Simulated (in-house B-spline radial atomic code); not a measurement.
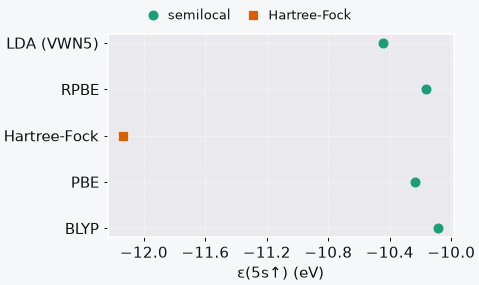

The Zr⁺ ion in the configuration [Kr] 4d2 5s1 (high spin). All runs are non-relativistic, spin-polarised and spherical, computed with an in-house B-spline radial code. Hartree-Fock is the average over the configuration. The plot shows the eigenvalue (eV) of the 5s up orbital by 5 methods.

Q: How much do the methods differ, and in which order?

A: The deepest is Hartree-Fock (−12.1) and the shallowest BLYP (−10.1), a spread of 2.05 eV. In order (eV): Hartree-Fock (−12.1), LDA (VWN5) (−10.4), PBE (−10.2), RPBE (−10.2), BLYP (−10.1). On the whole, exact exchange removes self-interaction and deepens occupied levels.

Run times: 5 timed runs behind this took 0.27 to 0.55 s of wall time each (median 0.28 s), on one thread (processor not recorded).
